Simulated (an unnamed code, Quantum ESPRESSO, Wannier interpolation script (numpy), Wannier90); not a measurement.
# 2H MnSeTe monolayer: Hall conductivities by two programs, part 3 of 3

The same cell of 2H MnSeTe monolayer goes through two programs. Which numbers are robust?

unnamed code, and Quantum ESPRESSO with Wannier90; PBE, plane waves, spinors with spin–orbit coupling; Wannier interpolation.

So far. Step 7 (Interpolation on dense meshes): On the meshes from coarse to fine the spin Hall component z:xy at 300 K reads -0.012, 0.012 and 0.020 (hbar/e) e²/h. The value is small, and the last step changes it by about 0.008. Step 8 (Self-consistent run, Quantum ESPRESSO): The run ends ferromagnetic, in the typed pattern.

### Step 12. Berry-phase sums

Level of this step: Wannier interpolation of PBE plane-wave DFT on spinors with spin-orbit coupling, PseudoDojo norm-conserving fully relativistic potentials; rigid bands, intrinsic parts; majority spin along the axis (Wannier interpolation script (numpy)).

The same sums are made on Wannier90's model.

A script takes Wannier90's subspace and gauge as they are, with no iterations of its own, and reads the exact spin matrices. Pairs of states closer than 0.02 eV are damped in the spin and orbital sums (the key broadening serves the optics alone). Meshes are rounded to multiples of the Wannier mesh, and the results are averaged over the point group, which imposes its zeros and equalities. The cell holds 16.5 Å along the normal, vacuum included. Logs give S/cm of that cell; tables and results give the sheet's conductance, and components with a current or field along the normal have no meaning. The axis is that of the majority spin, which the programs print as a positive magnetization.

File berry.in:

```
seed = w
model = wannier90
reduce_mesh = true
fermi_energy = 1.56506
temperature = 300
threads = 4
electrons = 19
moments = -0.000 -0.000 2.881  0.000 -0.000 -0.103  -0.000 0.000 -0.128
meshes = 55 55 1  115 115 1  175 175 1
outer_window = -12.91 20.93
frozen_window = -12.91 4.57
broadening = 0.1
plane = -0.5 -0.5 -0.0  1 0 0  0 1 0
plane_points = 61
node_window = 0.2
node_mesh = 14
```

Started as:

```sh
$ python berry.py berry.in
```

Log:

```text
Wannier interpolation of Berry-phase quantities

 bands 94, functions 28, k-points 25 (5 5 1), neighbours 8
 states in the outer window: 86 to 93; frozen: 26 to 26
 subspace: Omega_I = 30.0914 A^2 [...]; least singular value of the projections 2.44e-01; [...]; share on the trial orbitals 0.9186
 total spread 44.1969 A^2
   n      centre (A)                     spread (A^2)
   1    0.0000    0.0000    7.4353     2.1028
   2    0.0000    0.0000    7.3786     2.2998
   3    0.0000    0.0000    8.3411     0.6886
   4    0.0000    0.0000    8.3412     1.0552
   5    0.0000   -0.0041    8.3392     0.6641
   6    0.0000   -0.0082    8.3241     0.8726
[...]
sums are averaged over 6 operations of the point group (3 with time reversal)
 Fermi level of the model for 19 electrons at 300 K: 1.6111 eV (+46 meV from the typed one)
 model ready after 1 s

 anomalous Hall conductivity at the Fermi level (S/cm)
   mesh            T = 0: yz          zx          xy    |  T: yz          zx          xy       seconds   points summed
   55   55    1          0.0         0.0        94.1  |         0.0         0.0        25.9       1.2      3025
  115  115    1          0.0         0.0        90.2  |         0.0         0.0        41.8       0.7      2500
  175  175    1          0.0         0.0        84.3  |         0.0         0.0        37.8       1.5      5550
 mesh 55 55 1: spin Hall z:xy x:yz y:zx     -21.4      -0.1       9.1; orbital     396.4    -127.0     -51.1; Nernst   0.000   0.000   1.436
 mesh 115 115 1: spin Hall z:xy x:yz y:zx     -25.0       0.0       8.7; orbital     394.6    -127.2     -48.6; Nernst   0.000   0.000   1.197
 mesh 175 175 1: spin Hall z:xy x:yz y:zx     -23.7       0.0       9.3; orbital     395.2    -127.2     -46.8; Nernst   0.000   0.000   1.248
 largest part removed by the averaging on the shifted mesh 55 55 1 (noise of model and mesh): ahc 1, shc 3, ohc 88

 at the Fermi level, T = 300 K: states below 19.000, density of states 2.766 /eV a cell
 anomalous Nernst conductivity yz zx xy (A/(m K)):     0.000     0.000     1.248
 plasma energies xx yy zz (eV):    2.284    2.284    0.000
 spin moment of the model (muB):    0.000    0.000    2.687
 orbital moment about the atoms (muB):   0.0000   0.0000   0.0492
 spin Hall conductivity ((hbar/e) S/cm); rows current, columns field
   x       -11.3        0.0        0.0
             0.0       11.3        0.0
             0.0       -9.3        0.0
   y         0.0       11.3        0.0
            11.3        0.0        0.0
             9.3        0.0        0.0
   z         0.0      -23.7        0.0
            23.7        0.0        0.0
             0.0        0.0        0.0
 orbital (atom-centred) Hall conductivity ((hbar/e) S/cm); rows current, columns field
   x        86.7        0.0        0.0
             0.0      -86.7     -127.2
             0.0       46.8        0.0
   y         0.0      -86.7      127.2
           -86.7        0.0        0.0
           -46.8        0.0        0.0
   z         0.0      395.2        0.0
          -395.2        0.0        0.0
             0.0        0.0        0.0
 Berry curvature dipole D_ab:   0.0000  -0.0130   0.0000   0.0130   0.0000   0.0000   0.0000   0.0000   0.0000

[...]
curvature map on 61 x 61 points: largest |Omega| x y z (A^2)       18.0       11.8      182.2

 touching points of neighbouring bands within 0.2 eV: 0 found (0 s; the search isn't exhaustive)
    k (fractional)              lower band  E-EF (eV)  Chern number

 done after 6 s
```

Elapsed: 6 s, on 4 threads of Intel Xeon 6975P-C (Granite Rapids), shared host; peak memory 0.19 GiB; 16 s of CPU time.

Counting electrons on the dense mesh moves the Fermi energy by +46 meV from the typed one; the mesh and smearing of the self-consistent run and the miss of the model all enter. All sums of the script use the moved value.

The model follows the run's bands within 1.5 eV of the Fermi energy to 15 meV r.m.s. and 68 meV at worst, inside the 50 and 400 meV that were set as limits.

On the meshes from coarse to fine the Hall conductance at 300 K reads 0.110, 0.178 and 0.161 e²/h. The last step changes it by about 11 %, so the sum is not converged.

On the meshes from coarse to fine the spin Hall component z:xy at 300 K reads -0.091, -0.106 and -0.101 (hbar/e) e²/h. The value is small, and the last step changes it by about 0.006.

### Step 13. Side by side

Potentials: norm-conserving in the unnamed code, norm-conserving in Quantum ESPRESSO (PseudoDojo in both, but not the same files for Te). Cutoffs 1040 and 1115.7 eV, self-consistent meshes 7×7×1 and 7×7×1, smearing 0.05 and 0.05 eV.

```tsv
quantity	unnamed code	Quantum ESPRESSO
Hall conductivity, xy (e²/h)	-0.184	0.161
Nernst conductivity, xy (nA/K)	2.726	2.055
spin Hall conductivity ((hbar/e) e²/h)	0.02	-0.101
miss along the path near the Fermi energy, r.m.s. (eV)	0.01722	0.0149
```

The runs together. The anomalous Hall conductivity by shift of the Fermi energy, zero at the neutral filling:

```tsv
shift of the Fermi energy (eV)	unnamed code (e²/h)	Quantum ESPRESSO (e²/h)
-1.4	0.365	0.451
-1.2	0.0270	0.0570
-1.0	0.559	0.611
-0.8	0.239	0.216
-0.6	-0.0300	-0.0360
-0.4	-0.025	-0.032
-0.2	0.05	0.041
0.0	-0.184	0.161
0.2	-0.095	-0.201
0.4	-0.622	-0.666
0.6	-0.379	-0.452
0.8	-0.65	-0.594
1.0	-0.5	-0.262
1.2	-0.159	-0.219
1.4	-0.315	-0.360
```

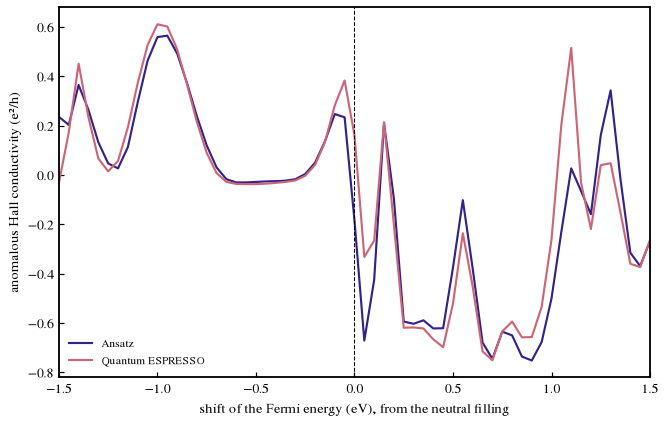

Anomalous Hall conductivity, plotted against shift of the Fermi energy.

### Step 14. Outcome

```
Hall conductivity, xy, unnamed           : -0.184 e²/h
Hall conductivity, xy, Quantum ESPRESSO  : 0.161 e²/h
spin Hall conductivity, unnamed          : 0.02 (hbar/e) e²/h
spin Hall conductivity, Quantum ESPRESSO : -0.101 (hbar/e) e²/h
```

**Reading.** The Hall conductivities, -0.184 and 0.161, differ by 187 % of the larger, more than the last mesh step of either sum. The cause can lie in the models or in the self-consistent states themselves; these runs don't tell which. The spin Hall conductivities, 0.02 and -0.101, differ by 120 % of the larger, more than the last mesh step of either sum. The cause can lie in the models or in the self-consistent states themselves; these runs don't tell which. In doubt for the unnamed code: the Hall value (not converged in the mesh) and the spin Hall value (its sign changes between the meshes; on a common mesh the model from a second program gives -0.101 against 0.0196 for one component). A shift of the Fermi energy by ±0.1 eV moves the largest component of the unnamed-code model between -0.671 and 0.247 e²/h, so doping, disorder or another functional can change it much. The curve is so steep there that the model's miss of 17 meV alone stands for about 0.16 e²/h. In doubt for Quantum ESPRESSO: the Hall value (not converged in the mesh) and the spin Hall value (on a common mesh the model from a second program gives 0.0196 against -0.101 for one component). Over the scan the two curves (xy) lie furthest apart at a shift of 1.10 eV (0.027 against 0.515), which is 65 % of the larger curve's peak. Both models are summed by one script on like meshes, so this tests the states and the Wannier functions, not the sum. The spin operators differ too: projected for the unnamed code, exact for Quantum ESPRESSO. The self-consistent runs give net moments of 2.75 and 2.76 μB a cell. In the results only the spin Hall component with the spin along the moments is given; where spin–orbit splittings are small, it also hangs on the damping of close pairs (0.02 eV here). Only the intrinsic part is computed; wherever there are carriers, scattering adds side-jump and skew parts of either sign. The typed magnetic state was kept; it was not shown to be the lowest, and a real sample may order otherwise.

[Logs and program files are shortened in this print: banners, set-up blocks, solver, clock and traceback lines can be left out without a mark of their own.]

[Logs are printed without paths, hosts, clocks, repeated set-up lines and the standing remarks that a program may print on its own settings, such as how far it seeks lower states.]

[Hosts, paths, dates, database ids (printed as entryN), source tags and the programs' standing remarks are cut or masked in the printed files.]

[Where a cell is said to come from a database of computed structures, the database is the Materials Project.]

[Lattice constants of own cells that a recipe calls measured were typed without a cited source.]

[This study's Quantum ESPRESSO runs used version 7.5.]
